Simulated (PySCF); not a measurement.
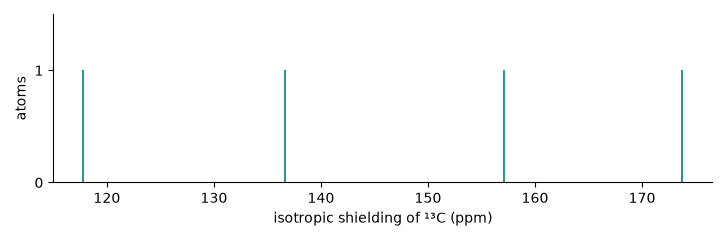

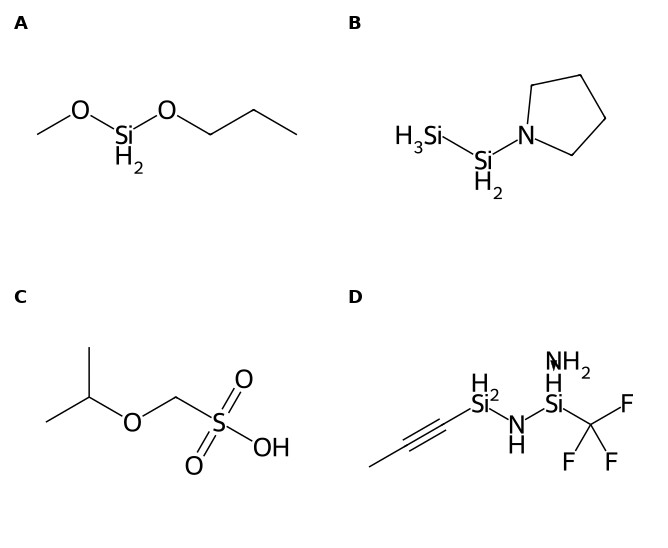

The sticks are computed shieldings of one of the molecules, for one fixed geometry (GFN2-xTB) with near-equal lines merged to their mean. Low shielding means a high chemical shift. Method: GIAO PBE0/pcSseg-1 NMR shielding, non-relativistic, gas phase (PySCF 2.14.0).

Question: Which molecule gives this pattern?

Answer: A, `CCCO[SiH2]OC`. Its 4 C atoms give lines at 117.8, 136.6, 157.1, 173.8 ppm.

The geometry is semi-empirical. Around Si such bond lengths and angles can be off by a tenth of an ångström or more and by several degrees, and values that hang on the shape move with them.

Time and hardware: 4 timed runs behind this (PBE0/pcSseg-1 NMR shielding; inputs of 19 to 20 atoms) needed 29 to 96 s of wall time each, on one thread (processor not recorded).
